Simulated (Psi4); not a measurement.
**Single-point calculation, with input and output: ZrH4**

- system: ZrH4, SMILES [H][Zr]([H])([H])[H]
- method: SCS(N)-MP2/def2-TZVP, RHF, core potentials def2 (Psi4 1.11)

The geometry comes from this level: GFN2-xTB.

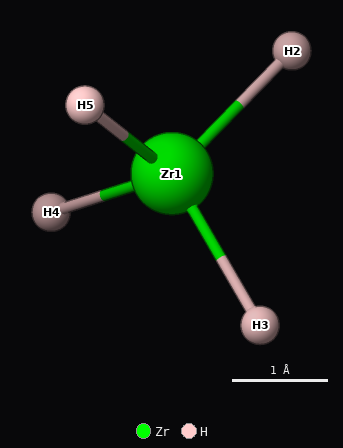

The structure as given in the input (ball-and-stick view, seen at a tilt; atoms are numbered from 1 in the order of the input). Sticks mark near contacts.

**Key numbers**

```csv
quantity,value
outcome,converged
total energy,−48.895003 hartree
SCF energy,−48.774127 hartree
MP2 energy,−49.073659 hartree
correlation energy,−0.120877 hartree
basis functions,64
HOMO of the SCF reference,−11.71 eV
LUMO of the SCF reference,0.74 eV
hardware,"1 thread of Intel Xeon (Granite Rapids), 12 GiB of memory available, shared host"
wall time,2.5 s
peak memory,0.26 GiB
```

**Remarks**

Settings chosen away from the usual ones: d_convergence set to 1e-07.

**Input file (h4zr.dat)**
```
memory 1.6 GB

molecule {
  0 1
  Zr
  H 1 1.918054
  H 1 1.917999 2 109.56855
  H 1 1.917234 3 109.68669 2 120.497
  H 1 1.918922 4 109.38644 3 -119.76743
  units angstrom
}

set globals {
  reference rhf
  scf_type direct
  num_frozen_docc 0
  d_convergence 1e-07
  maxiter 60
}

e = energy('scs(n)-mp2/def2-TZVP')
```

Run as:
```bash
psi4 -n 1 h4zr.dat h4zr.out
```

**What the program printed**
```
Psi4 1.11 release

   => Loading Basis Set <=

    Name: DEF2-TZVP
    Role: ORBITAL
    Keyword: BASIS

    !!!  WARNING: ECP capability is in beta. Please check occupations closely.  !!!

         ---------------------------------------------------------
                                   SCF
                              RHF Reference
                        1 Threads,   1525 MiB Core
         ---------------------------------------------------------

  ==> Geometry <==

    Molecular point group: c1
    Full point group: C1

    Geometry (in Angstrom), charge = 0, multiplicity = 1:

       Center              X                  Y                   Z               Mass
    ------------   -----------------  -----------------  -----------------  -----------------
         ZR          -0.000210305388     0.000035991944     0.000041117907    89.904697700000
         H           -0.000210305388     0.000035991944     1.918095117907     1.007825032230
         H           -0.000210305388     1.807254135946    -0.642362761278     1.007825032230
         H           -1.555644891316    -0.915367785768    -0.646832427236     1.007825032230
         H            1.574826141851    -0.895133062953    -0.632567920211     1.007825032230

  Running in c1 symmetry.

  Rotational constants: A =      1.70750  B =      1.70597  C =      1.70151 [cm^-1]
  Rotational constants: A =  51189.58836  B =  51143.83321  C =  51009.86547 [MHz]
  Nuclear repulsion =   14.256566652083178

  Charge       = 0
  Multiplicity = 1
  Electrons    = 16
  Nalpha       = 8
  Nbeta        = 8

  ==> Algorithm <==

  SCF Algorithm Type is DIRECT.
  DIIS enabled.
  MOM disabled.
  Fractional occupation disabled.
  Guess Type is SAD.
  Energy threshold   = 1.00e-08
  Density threshold  = 1.00e-07
  Integral threshold = 1.00e-12

  ==> Primary Basis <==

  Basis Set: DEF2-TZVP
    Blend: DEF2-TZVP
    Number of shells: 30
    Number of basis functions: 64
    Number of Cartesian functions: 70
    Spherical Harmonics?: true
    Max angular momentum: 3

  Core potential: DEF2-TZVP
    Number of shells: 4
    Number of ECP primitives: 14
    Number of ECP core electrons: 28
    Max angular momentum: 3

   => Loading Basis Set <=

    Name: (DEF2-TZVP AUX)
    Role: JKFIT
    Keyword: DF_BASIS_SCF

  Starting with a DF guess...

  ==> Integral Setup <==

  DFHelper Memory: AOs need 0.012 GiB; user supplied 1.118 GiB.
  SCF_SUBTYPE=INCORE selected. In-core MEM_DF algorithm will be used.
  Using in-core AOs.

  ==> MemDFJK: Density-Fitted J/K Matrices <==

    J tasked:                   Yes
    K tasked:                   Yes
    wK tasked:                   No
    Memory [MiB]:              1144
    Algorithm:                 Core
    Schwarz Cutoff:           1E-12
    Mask sparsity (%):       0.0000
    Fitting Condition:        1E-10

   => Auxiliary Basis Set <=

  Basis Set: (DEF2-TZVP AUX)
    Blend: DEF2-UNIVERSAL-JKFIT
    Number of shells: 73
    Number of basis functions: 327
    Number of Cartesian functions: 464
    Spherical Harmonics?: true
    Max angular momentum: 6

  Minimum eigenvalue in the overlap matrix is 1.5305996086E-02.
  Reciprocal condition number of the overlap matrix is 3.3398730845E-03.
    Using symmetric orthogonalization.

  ==> Pre-Iterations <==

  SCF Guess: Superposition of Atomic Densities via on-the-fly atomic UHF (no occupation information).

   -------------------------
    Irrep   Nso     Nmo
   -------------------------
     A         64      64
   -------------------------
    Total      64      64
   -------------------------

  ==> Iterations <==

                           Total Energy        Delta E     RMS |[F,P]|

   @DF-RHF iter SAD:   -48.25089239835833   -4.82509e+01   0.00000e+00
   @DF-RHF iter   1:   -48.70866333402957   -4.57771e-01   3.82563e-03 DIIS/ADIIS
   @DF-RHF iter   2:   -48.76653634838931   -5.78730e-02   1.67366e-03 DIIS/ADIIS
   @DF-RHF iter   3:   -48.77302628398337   -6.48994e-03   3.60967e-04 DIIS/ADIIS
   @DF-RHF iter   4:   -48.77405930297672   -1.03302e-03   8.92827e-05 DIIS
   @DF-RHF iter   5:   -48.77414976060587   -9.04576e-05   2.43849e-05 DIIS
   @DF-RHF iter   6:   -48.77415853174302   -8.77114e-06   5.82809e-06 DIIS
   @DF-RHF iter   7:   -48.77415894566995   -4.13927e-07   2.37486e-06 DIIS
   @DF-RHF iter   8:   -48.77415900680698   -6.11370e-08   7.35292e-07 DIIS
   @DF-RHF iter   9:   -48.77415901348616   -6.67917e-09   1.78781e-07 DIIS
   @DF-RHF iter  10:   -48.77415901391168   -4.25523e-10   4.64475e-08 DIIS

  DF guess converged.

  ==> DirectJK: Integral-Direct J/K Matrices <==

    J tasked:                  Yes
    K tasked:                  Yes
    wK tasked:                  No
    Integrals threads:           1
    Screening Type:           CSAM
    Screening Cutoff:        1E-12
    Incremental Fock:           No

   @RHF iter  11:   -48.77412682399865   -4.87741e+01   6.04388e-06 DIIS
   @RHF iter  12:   -48.77412687192066   -4.79220e-08   7.05376e-07 DIIS
   @RHF iter  13:   -48.77412687288601   -9.65343e-10   7.57186e-08 DIIS
  Energy and wave function converged.

  ==> Post-Iterations <==

    Orbital Energies [Eh]
    ---------------------

    Doubly Occupied:

       1A     -2.621708     2A     -1.590760     3A     -1.590711
       4A     -1.590696     5A     -0.458020     6A     -0.430310
       7A     -0.430261     8A     -0.430245

    Virtual:

       9A      0.027135    10A      0.027329    11A      0.027411
      12A      0.041434    13A      0.041438    14A      0.087114
      15A      0.126328    16A      0.126338    17A      0.126382
      18A      0.215539    19A      0.215807    20A      0.215923
      21A      0.231799    22A      0.243994    23A      0.243999
      24A      0.331309    25A      0.331965    26A      0.332234
      27A      0.484739    28A      0.524353    29A      0.524397
      30A      0.524425    31A      0.968747    32A      0.968749
      33A      0.979009    34A      0.979281    35A      0.979434
      36A      0.986234    37A      0.986360    38A      0.986379
      39A      1.135981    40A      1.136091    41A      1.136415
      42A      1.171688    43A      1.199123    44A      1.199172
      45A      1.199287    46A      1.274859    47A      1.841422
      48A      1.842079    49A      1.842358    50A      1.868659
      51A      1.869290    52A      1.870577    53A      1.892289
      54A      1.892347    55A      2.366907    56A      2.371368
      57A      2.371542    58A      2.372677    59A      2.905470
      60A      3.030531    61A      3.030598    62A      3.030911
      63A     20.099700    64A     72.536466

    Final Occupation by Irrep:
              A
    DOCC [     8 ]
    NA   [     8 ]
    NB   [     8 ]

  @RHF Final Energy:   -48.77412687288601

   => Energetics <=

    Nuclear Repulsion Energy =             14.2565666520831780
    One-Electron Energy =                -107.7759668786833913
    Two-Electron Energy =                  44.7452733537142038
    Total Energy =                        -48.7741268728860078

Computation Completed

Properties will be evaluated at   0.000000,   0.000000,   0.000000 [a0]

Properties computed using the SCF density matrix

 Multipole Moments:

 ------------------------------------------------------------------------------------
     Multipole            Electronic (a.u.)      Nuclear  (a.u.)        Total (a.u.)
 ------------------------------------------------------------------------------------

 L = 1.  Multiply by 2.5417464519 to convert [e a0] to [Debye]
 Dipole X            :         -0.0452301            0.0306834           -0.0145466
 Dipole Y            :          0.0076257           -0.0052512            0.0023745
 Dipole Z            :          0.0086473           -0.0059991            0.0026482
 Magnitude           :                                                    0.0149752

 ------------------------------------------------------------------------------------

	total time  =          1 seconds =       0.02 minutes
 MINTS: Wrapper to libmints.

   Calculation information:
      Number of threads:                 1
      Number of atoms:                   5
      Number of AO shells:              30
      Number of SO shells:              30
      Number of primitives:             44
      Number of atomic orbitals:        70
      Number of basis functions:        64

      Number of irreps:                  1
      Integral cutoff                 1.00e-12
      Number of functions per irrep: [  64 ]

 OEINTS: Overlap, kinetic, potential, dipole, and quadrupole integrals
         stored in file 35.

      Computing two-electron integrals...done
      Computed 1489113 non-zero two-electron integrals.
        Stored in file 33.

  Module OCC Options:
  ----------------------------------------------------------------------------
  ACTIVE                        => (empty)
  BASIS_RELATIVISTIC            => (empty)
  BENCH                         => (empty)
  CACHELEVEL                    => (empty)
  CCL_ENERGY                    => (empty)
  CC_MAXITER                    => (empty)
  CC_TYPE                       => (empty)
  CEPA_OS_SCALE                 => (empty)
  CEPA_SOS_SCALE                => (empty)
  CEPA_SS_SCALE                 => (empty)
  CEPA_TYPE                     => (empty)
  CI_TYPE                       => (empty)
  CUBEPROP_BASIS_FUNCTIONS      => (empty)
  CUBEPROP_FILEPATH             => (empty)
  CUBEPROP_ISOCONTOUR_THRESHOLD => (empty)
  CUBEPROP_ORBITALS             => (empty)
  CUBEPROP_TASKS                => (empty)
  CUBIC_BASIS_TOLERANCE         => (empty)
  CUBIC_BLOCK_MAX_POINTS        => (empty)
  CUBIC_GRID_OVERAGE            => (empty)
  CUBIC_GRID_SPACING            => (empty)
  CUTOFF                        => (empty)
  DDX                           => (empty)
  DEBUG                         => (empty)
  DERTYPE                       => (empty)
  DF_BASIS_CC                   => (empty)
  DIE_IF_NOT_CONVERGED          => (empty)
  DIIS_MAX_VECS                 => (empty)
  DIIS_MIN_VECS                 => (empty)
  DKH_ORDER                     => (empty)
  DOCC                          => (empty)
  DO_DIIS                       => (empty)
  DO_LEVEL_SHIFT                => (empty)
  DO_SCS                        => (empty)
  DO_SOS                        => (empty)
  E3_SCALE                      => (empty)
  EA_POLES                      => (empty)
  EKT_EA                        => (empty)
  EKT_IP                        => (empty)
  EP_EA_POLES                   => (empty)
  EP_IP_POLES                   => (empty)
  EP_MAXITER                    => (empty)
  EXTERNAL_POTENTIAL_SYMMETRY   => (empty)
  E_CONVERGENCE                 => 1e-06           !
  FREEZE_CORE                   => (empty)
  FREEZE_CORE_POLICY            => (empty)
  FROZEN_DOCC                   => (empty)
  FROZEN_UOCC                   => (empty)
  INTEGRAL_PACKAGE              => (empty)
  IP_POLES                      => (empty)
  LEVEL_SHIFT                   => (empty)
  LITERAL_CFOUR                 => (empty)
  LS_THC_BASIS_TOLERANCE        => (empty)
  LS_THC_DF                     => (empty)
  LS_THC_PRUNING_SCHEME         => (empty)
  LS_THC_RADIAL_POINTS          => (empty)
  LS_THC_SPHERICAL_POINTS       => (empty)
  LS_THC_S_EPSILON              => (empty)
  LS_THC_WEIGHTS_TOLERANCE      => (empty)
  MAT_NUM_COLUMN_PRINT          => (empty)
  MAX_MOGRAD_CONVERGENCE        => (empty)
  MAX_RADIAL_MOMENT             => (empty)
  MBIS_D_CONVERGENCE            => (empty)
  MBIS_MAXITER                  => (empty)
  MBIS_PRUNING_SCHEME           => (empty)
  MBIS_RADIAL_POINTS            => (empty)
  MBIS_SPHERICAL_POINTS         => (empty)
  MOGRAD_DAMPING                => (empty)
  MOLDEN_WITH_VIRTUAL           => (empty)
  MO_MAXITER                    => (empty)
  MO_READ                       => (empty)
  MO_STEP_MAX                   => (empty)
  MO_WRITE                      => (empty)
  MP2_OS_SCALE                  => (empty)
  MP2_SOS_SCALE                 => (empty)
  MP2_SOS_SCALE2                => (empty)
  MP2_SS_SCALE                  => (empty)
  MP2_TYPE                      => (empty)
  MP_TYPE                       => (empty)
  NAT_ORBS                      => (empty)
  NUM_FROZEN_DOCC               => 0               !
  NUM_FROZEN_UOCC               => (empty)
  NUM_GPUS                      => (empty)
  OCC_ORBS_PRINT                => (empty)
  OEPROP                        => (empty)
  OPT_METHOD                    => (empty)
  ORBITAL_OPTIMIZER_PACKAGE     => (empty)
  ORB_OPT                       => FALSE           !
  ORB_RESP_SOLVER               => (empty)
  ORTH_TYPE                     => (empty)
  OS_SCALE                      => (empty)
  PARENT_SYMMETRY               => (empty)
  PCG_BETA_TYPE                 => (empty)
  PCG_CONVERGENCE               => (empty)
  PCG_MAXITER                   => (empty)
  PCM                           => (empty)
  PE                            => (empty)
  PRINT                         => (empty)
  PRINT_NOONS                   => (empty)
  PROPERTIES                    => (empty)
  PROPERTIES_ORIGIN             => (empty)
  PUREAM                        => (empty)
  QC_MODULE                     => (empty)
  RAS1                          => (empty)
  RAS2                          => (empty)
  RAS3                          => (empty)
  RAS4                          => (empty)
  RELATIVISTIC                  => (empty)
  RELAXED                       => (empty)
  REMP_A                        => (empty)
  RESTRICTED_DOCC               => (empty)
  RESTRICTED_UOCC               => (empty)
  RMS_MOGRAD_CONVERGENCE        => (empty)
  R_CONVERGENCE                 => (empty)
  SCF_TYPE                      => DIRECT          !
  SCREENING                     => (empty)
  SCS_TYPE                      => (empty)
  SOCC                          => (empty)
  SOS_TYPE                      => (empty)
  SPIN_SCALE_TYPE               => SCSN            !
  SS_SCALE                      => (empty)
  SYMMETRIZE                    => (empty)
  TPDM_ABCD_TYPE                => (empty)
  WFN                           => (empty)
  WFN_TYPE                      => OMP2            !
  WRITER_FILE_LABEL             => (empty)
  ZORA_BASIS_TOLERANCE          => (empty)
  ZORA_NR_DEBUG                 => (empty)
  ZORA_PRUNING_SCHEME           => (empty)
  ZORA_RADIAL_POINTS            => (empty)
  ZORA_SPHERICAL_POINTS         => (empty)

 ==============================================================================
 ==============================================================================
 ==============================================================================

                             MP2

 ==============================================================================
 ==============================================================================
 ==============================================================================

	MO spaces per irreps...

	IRREP   FC    OCC   VIR  FV
	==============================
	   A     0     8    56    0
	==============================

	Memory is   1600 MB
	Cost of iabc is      8 MB
	Cost of abcd is     72 MB
	Switching to the incore algorithm for iabc..
	Switching to the incore algorithm for abcd..

	Computing MP2 energy using SCF MOs (Canonical MP2)...
	==============================================================================
	Nuclear Repulsion Energy (a.u.)    :    14.25656665208318
	SCF Energy (a.u.)                  :   -48.77412687288601
	REF Energy (a.u.)                  :   -48.77412687288601
	Alpha-Alpha Contribution (a.u.)    :    -0.03433992936015
	Alpha-Beta Contribution (a.u.)     :    -0.23085225031288
	Beta-Beta Contribution (a.u.)      :    -0.03433992936015
	Scaled_SS Correlation Energy (a.u.):    -0.02289328624010
	Scaled_OS Correlation Energy (a.u.):    -0.27702270037546
	SCS-MP2 Total Energy (a.u.)        :   -49.07404285950157
	SOS-MP2 Total Energy (a.u.)        :   -49.05114957326147
	SCSN-MP2 Total Energy (a.u.)       :   -48.89500342423373
	SCS-MP2-VDW Total Energy (a.u.)    :   -49.10395768264664
	SOS-PI-MP2 Total Energy (a.u.)     :   -49.09732002332404
	MP2 Correlation Energy (a.u.)      :    -0.29953210903318
	MP2 Total Energy (a.u.)            :   -49.07365898191919
	==============================================================================

	total time  =          1 seconds =       0.02 minutes

    Psi4 run time: 0:00:01.68
```

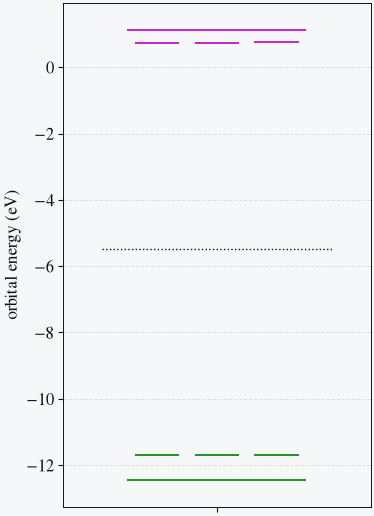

Orbital energies near the frontier (SCF reference); the dotted line parts filled from empty levels, and levels within 0.02 eV of each other stand side by side. Highest filled −11.71 eV, lowest empty 0.74 eV, 12.45 eV apart.
